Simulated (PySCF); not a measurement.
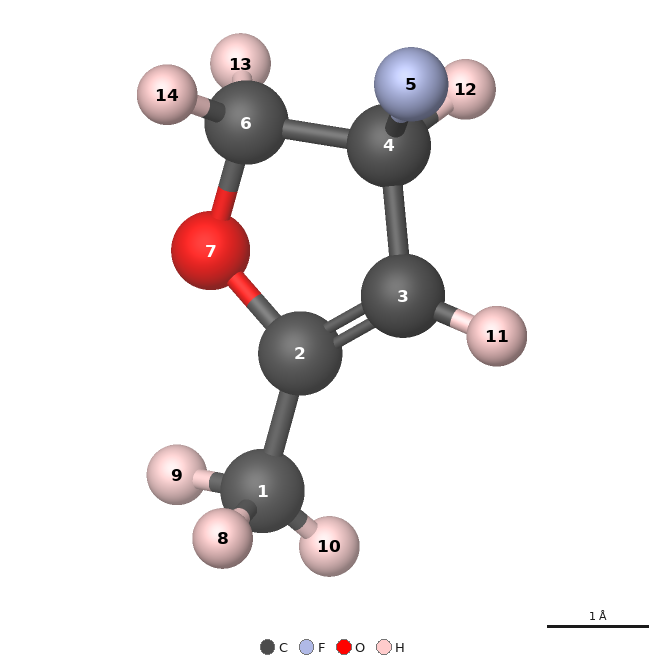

Atoms carry their numbers in the input. Geometry: a frame of a GFN2-xTB molecular-dynamics simulation, not a minimum.

Give the bond lengths.

```json
{"bond": "C1–C2", "length (Å)": "1.468", "order": "single"}
{"bond": "C1–H8", "length (Å)": "1.100", "order": "single"}
{"bond": "C1–H9", "length (Å)": "1.095", "order": "single"}
{"bond": "C1–H10", "length (Å)": "0.988", "order": "single"}
{"bond": "C2–C3", "length (Å)": "1.304", "order": "double"}
{"bond": "C2–O7", "length (Å)": "1.405", "order": "single"}
{"bond": "C3–C4", "length (Å)": "1.496", "order": "single"}
{"bond": "C3–H11", "length (Å)": "1.071", "order": "single"}
{"bond": "C4–F5", "length (Å)": "1.446", "order": "single"}
{"bond": "C4–C6", "length (Å)": "1.485", "order": "single"}
{"bond": "C4–H12", "length (Å)": "1.130", "order": "single"}
{"bond": "C6–O7", "length (Å)": "1.415", "order": "single"}
{"bond": "C6–H13", "length (Å)": "1.100", "order": "single"}
{"bond": "C6–H14", "length (Å)": "1.142", "order": "single"}
```

The PBE0/pcSseg-1 NMR shielding run behind this (14 atoms in its input) needed 16 s on one thread of AMD EPYC 7R43, with a peak memory of 0.77 GiB. The host was shared with other jobs.
